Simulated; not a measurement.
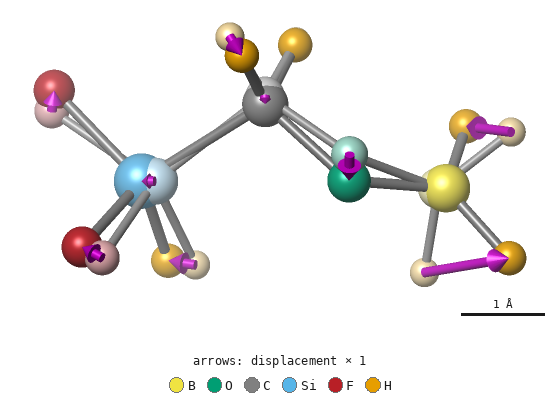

This is a relaxation of CH$_{5}$BF$_{2}$OSi (coarse preliminary run). The starting structure is drawn faded, the final one solid; purple arrows show the displacements, at their true length. The two geometries are superimposed by the best rigid fit.

Style: ball-and-stick. Shown at a tilt.

The start comes from a force field.

These are results of RKS PBE-D4/def2-SVP, not measurements. (force threshold 0.03 eV/Å; at most 200 steps)

> Which element moves most?

Hydrogen: up to 1.43 Å, against 0.42 Å for oxygen.

> What did the optimiser do to the structure, and how much energy did it gain?

Over 16 accepted moves (20 points after the start) the energy falls by 1.551 eV. Largest force component: 3.9 eV/Å at the start, 0.012 eV/Å at the end. The line search rejected the trial steps at points 10, 14, 18, 19 of the run, counted from 0. The largest move after the best rigid fit is that of an H atom, 1.43 Å. Largest moves by element: H 1.43 Å, O 0.42 Å, F 0.32 Å, Si 0.17 Å, C 0.10 Å, B 0.10 Å. Some distances before and after: B–O 1.504 → 1.353 Å, C–Si 1.785 → 1.890 Å, F–Si 1.729 → 1.627 Å, B–H 1.141 → 1.223 Å. Among the angles between lasting bonds that change: B–O–C 110.8° → 122.8°, C–Si–F 113.4° → 107.4°, O–C–Si 113.7° → 109.4°. Among other motions, groups turn about B–O by about 90°, C–O by about 25°. Cost: 21 s on 4 threads of Intel Xeon Platinum 8488C, with other jobs on the host.
